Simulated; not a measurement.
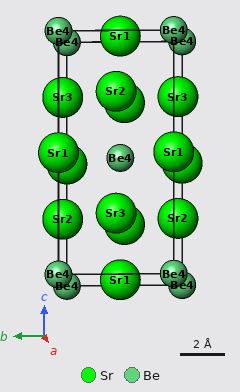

Starting structure of a crystal of Sr₃Be (built on the TiAl3 (D0_22)_139 type). The picture is a spheres-only view of the conventional cell (2 times the calculation's cell), seen from a free direction. Lengths and directions refer to the drawn axes.

The calculation used an electronic-structure code, DFT PBE, scalar-relativistic, plane waves, PAW; settings changed.

Input file:
```yaml
crystal:
  lattice:
    - [-2.6450725274, 2.6450725274, 5.6045131425]
    - [2.6450725274, -2.6450725274, 5.6045131425]
    - [2.6450725274, 2.6450725274, -5.6045131425]
  atoms:
    - { symbol: Sr, position: [0.5, 0.5, 0.0] }
    - { symbol: Sr, position: [0.25, 0.75, 0.5] }
    - { symbol: Sr, position: [0.75, 0.25, 0.5] }
    - { symbol: Be, position: [0.0, 0.0, 0.0] }
basis:
  ecutwfc: 420
kpoints:
  mp_grid: { grid: [12, 12, 12] }
hamiltonian:
  xc: pbe
scf:
  occupations: { method: gaussian, width: 0.1 }
  convergence: { dr2_threshold: 1.0e-09 }
output:
  forces: true
  eigenvalues: true
  stress: true
relax:
  adjacent_minimum: "off"
  f_tol: 0.01
  max_steps: 80
  cell: { stress_tol: 0.05 }
```

Run as
```bash
dft run input.yaml --threads 1 --pin off --max-ram 2560MiB --backend cpu --events-out ev --progress --plain --runs-dir out
```

### Where does the relaxation end?

Over 3 accepted moves (4 points after the start) the energy falls by 0.2 meV per atom. All forces vanish by symmetry, so only the cell relaxes. Pressure: 0.06 GPa at the start and −0.01 GPa at the end. At 1 point the geometry stayed and the basis and grid were re-selected for the new cell (energy shift of less than 0.05 meV per atom at most each time). No atom moves by more than 0.005 Å relative to the cell. Cell: a = b 5.290 → 5.323 Å (+0.6 %), c 11.209 → 11.110 Å (−0.9 %). Volume +0.4 %. Among the contacts that change: Sr1–Be4 3.741 → 3.764 Å, Sr2–Sr3 3.741 → 3.764 Å, Sr1–Sr2 3.853 → 3.847 Å, Sr2–Be4 3.853 → 3.847 Å. The space group stays I4/mmm (No. 139). Cost: 70 s on 1 thread of AMD EPYC 9B14 (Zen 4), on a shared host, peak memory 0.76 GiB.

Final geometry:

```xyz
4
Lattice="-2.6615 2.6615 5.5551 2.6615 -2.6615 5.5551 2.6615 2.6615 -5.5551" Properties=species:S:1:pos:R:3 pbc="T T T"
Sr    2.6615    2.6615    0.0000
Sr    2.6615    0.0000    2.7775
Sr    0.0000    2.6615    2.7775
Be    2.6615    2.6615   -5.5551
```

After the run, drawn alike:

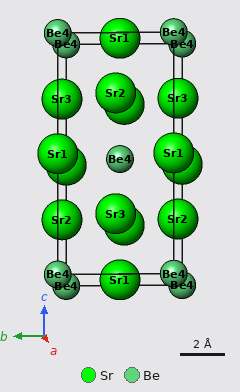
